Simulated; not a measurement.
## Single-point calculation of GdCo5 (part 1 of 2)

GdCo5 (P6/mmm, 6 atoms in the cell), computed with DFT PBEsol, scalar-relativistic, plane waves, PAW, spin-polarised.

The structure was built on a prototype by a generator; it need not be a known phase. Figures and captions count atoms from 1; the log counts them from 0 in places.

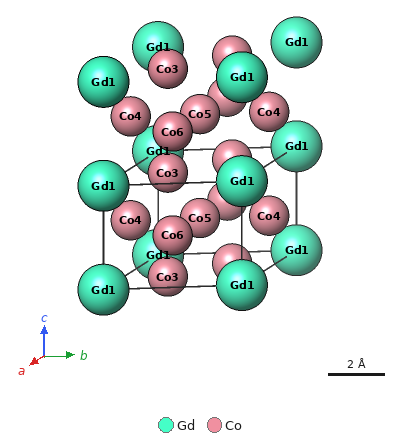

*The structure as given in the input (spheres-only view of the cell of the calculation, repeated 1 × 1 × 2, seen slightly off an axis; atoms are numbered from 1 in the order of the input). An atom can appear more than once, as a periodic image.*

**Input**
```yaml
crystal:
  lattice:
    - [5.03591513, 0.0, 0.0]
    - [-2.51795757, 4.36123044, 0.0]
    - [0.0, 0.0, 3.89736041]
  atoms:
    - { symbol: Gd, position: [0.0, 0.0, 0.0], spin: 7.0 }
    - { symbol: Co, position: [0.3333333333, 0.6666666667, 0.0], spin: 1.5 }
    - { symbol: Co, position: [0.6666666667, 0.3333333333, 0.0], spin: 1.5 }
    - { symbol: Co, position: [0.5, 0.0, 0.5], spin: 1.5 }
    - { symbol: Co, position: [0.5, 0.5, 0.5], spin: 1.5 }
    - { symbol: Co, position: [0.0, 0.5, 0.5], spin: 1.5 }
basis:
  ecutwfc: 420
kpoints:
  mp_grid: { grid: [6, 6, 6] }
hamiltonian:
  xc: pbesol
scf:
  occupations: { method: gaussian, width: 0.1 }
  lower_state_search: "off"
output:
  forces: true
  stress: true
  eigenvalues: true
  populations: true
  hubbard: { sites: [{ species: Gd, l: f }] }
magnetization:
  spin_polarized: true
```

Hardware: 8 threads of Arm Neoverse V2, 24 GiB of memory available, shared host.

Run as:
```bash
dft run input.yaml --threads 8 --pin off --max-ram 14336MiB --backend cpu --events-out ev --progress --plain --runs-dir out
```

**What the program printed**
```
Gd: projections on atomic orbitals take those of the free atom [Kr 4d10] 4f7 5s2 5p6 5d1 6s2, of charge +0.00 (hamiltonian.pseudopotentials.projection_atoms); the dataset's partial waves leave at most 2.5e-4 of an orbital's norm unspanned inside its sphere
Engine: dft, aarch64-unknown-linux-gnu
Pseudopotentials: kind: paw
Pseudopotential: Gd, paw, valence charge 18, recommended cutoff 420 eV (normal), Gd.paw
Pseudopotential: Co, paw, valence charge 17, recommended cutoff 420 eV (normal), Co.paw
Functional definition: PBEsol
  exchange = pbesol_x
  correlation = pbesol_c
Crystal: 6 atoms, lattice volume = 85.597 Å³
Basis set: ecut = 420 eV, 1687 PW (Γ), exchange–correlation on 72×72×54 points (8 copies of the dense FFT grid, shifted against one another)
Bands: 71, of which v1, the nominal top of the filled ones, is band 52 counted from 1 (51 counted from 0)
Symmetry: 24 space group operations
Space group: P6/mmm (ITA 191), of the structure as read, at distance tolerance 4.4e-5 Å
Magnetic group: BNS 191.233 (UNI 1463), of the structure as read, at distance tolerance 4.4e-5 Å
k-points: 28 of 216
Non-local potential: Gd, projectors of the file, l = 0: 3, l = 1: 2, l = 2: 2, l = 3: 3
Non-local potential: Co, projectors of the file, l = 0: 3, l = 1: 2, l = 2: 3, l = 3: 1
PAW form: soft (Blöchl's): semilocal exchange-correlation on the pseudo side does not see the compensation charge
PAW frozen core: Gd, regenerated for the run's functional, and the local potential with it (the file was generated under x = pbe(κ = 0.804, μ = 0.2195149727645171), c = pbe(β = 0.06672455060314922))
PAW frozen core: Co, regenerated for the run's functional, and the local potential with it (the file was generated under x = pbe(κ = 0.804, μ = 0.2195149727645171), c = pbe(β = 0.06672455060314922))
PAW one-centre angular grid: Gd, 590 points (default); XC on 64 Gauss nodes
PAW one-centre angular grid: Co, 590 points (default); XC on 64 Gauss nodes
Initial density: superposition of atomic densities (chi_scale 0.1, normalization cell, long waves kept (reshape's long-wave potential 0.00 eV rms))
Starting moments: Σ|m| = 14.5 μB on 6 of 6 sites
Initial wavefunctions: pseudopotential atomic-orbital guess
Functional: x = pbesol(κ = 0.804, μ = 0.12345679012345678), c = pbesol(β = 0.046)
SCF iter   1: F=—  HF=-34691.149688 eV  |F-HF|=—  |Δ(HF+E_count)|=         —  Δρ=1.64e-1 (↑1.64e-1 ↓1.48e-1)  dr2=2.76e1  dr2_m=1.15e1  M=13.836 μB ∫|m|=13.859 μB  β_m=0.30  ethr=3.10e-3  ⟨swp⟩=5.2  Hψ=13634  notcnv=0  defer=53
preconditioner: auto → Kerker (q_TF=auto, 2.814 Å⁻¹)  [metal: Δε(μ)=0.004 eV  Ē_g=7.769 eV  σ=0.100 eV  W_gap=0.02  n_scr=26 (ndim 8)  ℏωp=31.3 eV  f_vac=0.000  D(μ)=15.51/eV (n_scr^D=276)]
spin=Collinear: Kerker preconditioning applied to the charge; magnetization (m = ρ↑ − ρ↓) channel mixes plain (no charge-response kernel on spin).
SCF iter   2: F=—  HF=-34694.584532 eV  |F-HF|=—  |Δ(HF+E_count)|=    3.43e0  Δρ=3.21e-1 (↑3.21e-1 ↓2.58e-1)  dr2=2.76e2  dr2_m=1.16e1  M=6.183 μB ∫|m|=6.393 μB  β_m=0.30  ethr=3.10e-3  ⟨swp⟩=3.7  Hψ=9143  notcnv=0  defer=337
SCF iter   3: F=—  HF=-34692.835328 eV  |F-HF|=—  |Δ(HF+E_count)|=    1.75e0  Δρ=2.87e-1 (↑1.60e-1 ↓2.87e-1)  dr2=1.87e2  dr2_m=4.96e0  M=10.963 μB ∫|m|=11.047 μB  β_m=0.30  ethr=3.10e-3  ⟨swp⟩=3.6  Hψ=8898  notcnv=0  defer=357
SCF iter   4: F=—  HF=-34691.229527 eV  |F-HF|=—  |Δ(HF+E_count)|=    1.61e0  Δρ=2.00e-1 (↑1.66e-1 ↓2.00e-1)  dr2=4.63e0  dr2_m=2.55e1  M=13.852 μB ∫|m|=14.065 μB  β_m=0.30  ethr=3.10e-3  ⟨swp⟩=2.9  Hψ=6230  notcnv=0  defer=382
SCF iter   5: F=—  HF=-34692.087898 eV  |F-HF|=—  |Δ(HF+E_count)|=   8.58e-1  Δρ=1.44e-1 (↑1.16e-1 ↓1.44e-1)  dr2=1.40e0  dr2_m=1.31e1  M=13.961 μB ∫|m|=14.270 μB  β_m=1.00  ethr=3.10e-3  ⟨swp⟩=2.0  Hψ=5132  notcnv=0  defer=373
SCF iter   6: F=—  HF=-34690.970213 eV  |F-HF|=—  |Δ(HF+E_count)|=    1.12e0  Δρ=2.88e-2 (↑1.54e-2 ↓2.88e-2)  dr2=1.50e0  dr2_m=1.32e-1  M=13.928 μB ∫|m|=14.412 μB  β_m=0.30  ethr=1.36e-3  ⟨swp⟩=2.4  Hψ=6225  notcnv=0  defer=368
SCF iter   7: F=—  HF=-34692.143060 eV  |F-HF|=—  |Δ(HF+E_count)|=    1.17e0  Δρ=1.97e-2 (↑1.70e-2 ↓1.97e-2)  dr2=1.25e0  dr2_m=3.63e-2  M=13.947 μB ∫|m|=14.472 μB  β_m=1.00  ethr=1.36e-3  ⟨swp⟩=2.1  Hψ=4697  notcnv=0  defer=370
SCF iter   8: F=—  HF=-34692.533943 eV  |F-HF|=—  |Δ(HF+E_count)|=   3.91e-1  Δρ=1.30e-2 (↑1.23e-2 ↓1.30e-2)  dr2=4.95e-1  dr2_m=2.01e-2  M=14.050 μB ∫|m|=14.644 μB  β_m=0.30  ethr=1.22e-3  ⟨swp⟩=2.4  Hψ=4526  notcnv=0  defer=370
SCF iter   9: F=—  HF=-34692.840922 eV  |F-HF|=—  |Δ(HF+E_count)|=   3.07e-1  Δρ=1.20e-2 (↑1.20e-2 ↓1.11e-2)  dr2=4.47e-1  dr2_m=1.83e-2  M=14.075 μB ∫|m|=14.698 μB  β_m=0.30  ethr=4.80e-4  ⟨swp⟩=1.3  Hψ=4542  notcnv=0  defer=360
SCF iter  10: F=—  HF=-34692.987541 eV  |F-HF|=—  |Δ(HF+E_count)|=   1.47e-1  Δρ=1.29e-2 (↑1.29e-2 ↓9.53e-3)  dr2=4.60e-1  dr2_m=1.55e-2  M=14.081 μB ∫|m|=14.728 μB  β_m=0.30  ethr=4.34e-4  ⟨swp⟩=1.5  Hψ=3876  notcnv=0  defer=360
SCF iter  11: F=—  HF=-34693.056815 eV  |F-HF|=—  |Δ(HF+E_count)|=   6.93e-2  Δρ=1.19e-2 (↑1.19e-2 ↓8.72e-3)  dr2=3.81e-1  dr2_m=1.42e-2  M=14.105 μB ∫|m|=14.770 μB  β_m=0.30  ethr=4.34e-4  ⟨swp⟩=1.5  Hψ=3720  notcnv=0  defer=360
SCF iter  12: F=—  HF=-34693.016321 eV  |F-HF|=—  |Δ(HF+E_count)|=   4.05e-2  Δρ=8.53e-3 (↑8.53e-3 ↓6.08e-3)  dr2=4.43e-2  dr2_m=2.78e-2  M=14.132 μB ∫|m|=14.830 μB  β_m=0.30  ethr=3.70e-4  ⟨swp⟩=2.2  Hψ=6569  notcnv=0  defer=356
SCF iter  13: F=—  HF=-34693.038311 eV  |F-HF|=—  |Δ(HF+E_count)|=   2.20e-2  Δρ=6.52e-3 (↑5.48e-3 ↓6.52e-3)  dr2=7.39e-3  dr2_m=2.69e-2  M=14.178 μB ∫|m|=14.896 μB  β_m=0.30  ethr=4.31e-5  ⟨swp⟩=2.1  Hψ=5000  notcnv=0  defer=356
SCF iter  14: F=—  HF=-34693.051327 eV  |F-HF|=—  |Δ(HF+E_count)|=   1.30e-2  Δρ=4.82e-3 (↑4.82e-3 ↓4.04e-3)  dr2=3.01e-3  dr2_m=1.47e-2  M=14.182 μB ∫|m|=14.915 μB  β_m=0.30  ethr=7.17e-6  ⟨swp⟩=2.0  Hψ=6106  notcnv=0  defer=356
SCF iter  15: F=—  HF=-34693.057791 eV  |F-HF|=—  |Δ(HF+E_count)|=   6.46e-3  Δρ=3.94e-3 (↑3.94e-3 ↓3.66e-3)  dr2=7.79e-4  dr2_m=1.12e-2  M=14.199 μB ∫|m|=14.944 μB  β_m=0.30  ethr=2.93e-6  ⟨swp⟩=1.3  Hψ=3963  notcnv=0  defer=356
Mixer restart at iter 15: flushing history
spin-set hold released at iteration 15 (site moments' squared step at or under half its running peak, from the soft ceiling on): the magnetisation degrees of freedom join the quasi-Newton model from the next iteration; the mixer history was flushed
SCF iter  16: F=—  HF=-34693.061374 eV  |F-HF|=—  |Δ(HF+E_count)|=   3.58e-3  Δρ=3.62e-3 (↑3.25e-3 ↓3.62e-3)  dr2=1.68e-3  dr2_m=8.79e-3  M=14.214 μB ∫|m|=14.970 μB  β_m=0.65  ethr=7.57e-7  ⟨swp⟩=2.1  Hψ=4968  notcnv=0  defer=356
SCF iter  17: F=—  HF=-34693.081883 eV  |F-HF|=—  |Δ(HF+E_count)|=   2.05e-2  Δρ=2.27e-2 (↑4.83e-3 ↓2.27e-2)  dr2=5.38e-1  dr2_m=6.51e-2  M=14.198 μB ∫|m|=14.991 μB  β_m=0.27  ethr=7.57e-7  ⟨swp⟩=2.9  Hψ=8094  notcnv=0  defer=356  recentre
SCF iter  18: F=—  HF=-34693.065537 eV  |F-HF|=—  |Δ(HF+E_count)|=   1.63e-2  Δρ=1.87e-3 (↑1.87e-3 ↓1.81e-3)  dr2=9.39e-4  dr2_m=2.40e-3  M=14.241 μB ∫|m|=15.024 μB  β_m=0.51  ethr=7.57e-7  ⟨swp⟩=2.8  Hψ=8006  notcnv=0  defer=356
SCF iter  19: F=—  HF=-34693.066487 eV  |F-HF|=—  |Δ(HF+E_count)|=   9.50e-4  Δρ=1.72e-3 (↑3.31e-4 ↓1.72e-3)  dr2=2.63e-3  dr2_m=4.03e-4  M=14.268 μB ∫|m|=15.074 μB  β_m=0.42  ethr=7.57e-7  ⟨swp⟩=2.2  Hψ=6262  notcnv=0  defer=356
SCF iter  20: F=—  HF=-34693.066251 eV  |F-HF|=—  |Δ(HF+E_count)|=   2.36e-4  Δρ=3.94e-4 (↑1.50e-4 ↓3.94e-4)  dr2=1.04e-4  dr2_m=4.16e-5  M=14.266 μB ∫|m|=15.078 μB  β_m=0.58  ethr=7.57e-7  ⟨swp⟩=2.0  Hψ=5178  notcnv=0  defer=356
SCF iter  21: F=—  HF=-34693.066254 eV  |F-HF|=—  |Δ(HF+E_count)|=   3.92e-6  Δρ=5.18e-4 (↑9.78e-5 ↓5.18e-4)  dr2=2.74e-4  dr2_m=4.22e-5  M=14.269 μB ∫|m|=15.083 μB  β_m=0.77  ethr=1.01e-7  ⟨swp⟩=1.5  Hψ=4335  notcnv=0  defer=356
SCF iter  22: F=—  HF=-34693.066244 eV  |F-HF|=—  |Δ(HF+E_count)|=   1.07e-5  Δρ=1.23e-4 (↑2.81e-5 ↓1.23e-4)  dr2=1.36e-5  dr2_m=2.27e-6  M=14.268 μB ∫|m|=15.082 μB  β_m=0.89  ethr=1.01e-7  ⟨swp⟩=1.5  Hψ=3812  notcnv=0  defer=356
SCF iter  23: F=—  HF=-34693.066243 eV  |F-HF|=—  |Δ(HF+E_count)|=   1.24e-6  Δρ=1.85e-5 (↑1.09e-5 ↓1.85e-5)  dr2=4.46e-7  dr2_m=4.52e-8  M=14.269 μB ∫|m|=15.083 μB  β_m=0.74  ethr=1.32e-8  ⟨swp⟩=1.8  Hψ=4550  notcnv=0  defer=356
SCF iter  24: F=—  HF=-34693.066242 eV  |F-HF|=—  |Δ(HF+E_count)|=   1.33e-7  Δρ=1.54e-5 (↑6.03e-6 ↓1.54e-5)  dr2=1.92e-7  dr2_m=6.24e-8  M=14.269 μB ∫|m|=15.083 μB  β_m=0.67  ethr=4.33e-10  ⟨swp⟩=2.1  Hψ=5932  notcnv=0  defer=356
SCF iter  25: F=—  HF=-34693.066242 eV  |F-HF|=—  |Δ(HF+E_count)|=   1.91e-8  Δρ=3.05e-5 (↑4.37e-6 ↓3.05e-5)  dr2=8.53e-7  dr2_m=1.49e-7  M=14.269 μB ∫|m|=15.083 μB  β_m=0.83  ethr=9.71e-11  ⟨swp⟩=10.2  Hψ=16470  notcnv=0  recentre
SCF iter  26: F=-34693.066242 eV  HF=-34693.066242 eV  |F-HF|=4.96e-8  |Δ(HF+E_count)|=   2.43e-8  Δρ=6.76e-6 (↑2.52e-6 ↓6.76e-6)  dr2=5.81e-8  dr2_m=4.00e-9  M=14.269 μB ∫|m|=15.083 μB  ethr=9.71e-11  ⟨swp⟩=2.9  Hψ=11825  notcnv=0
SCF 1 converged in 26 iterations: F = -34693.066242 eV  dr2 = 5.81e-8
  greatest PAW one-centre occupation: 1.001 electrons in one spin orbital (limit 2), on the Co atom at site 2 (counted from 0), in its partial waves of l = 1
```

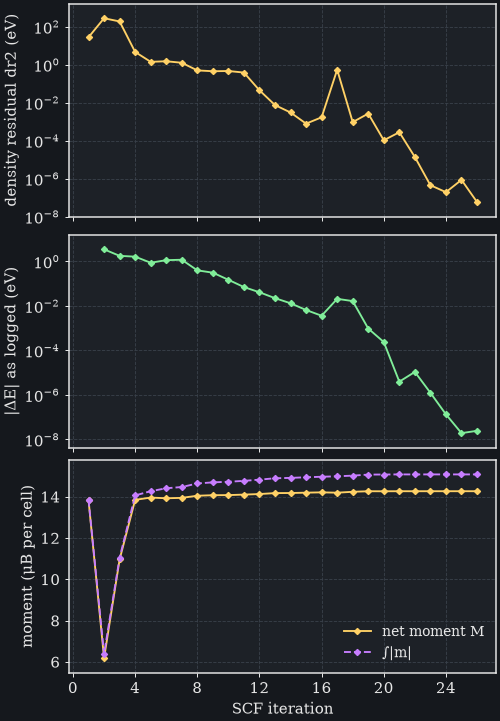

*Convergence of the self-consistent field: density residual dr2, size of the energy change and magnetic moment against the SCF iteration.*

The residual falls unevenly and jumps up by a factor of two or more 6 times on the way down. The net moment goes from 13.8 to 14.3 μB per cell, with excursions between 6.2 and 14.3 on the way.

Cost: the PBEsol single point behind this (6 atoms in its input) took 8.1 s of wall time on 8 threads of Arm Neoverse V2. The machine was shared with other jobs. The program was a development build.
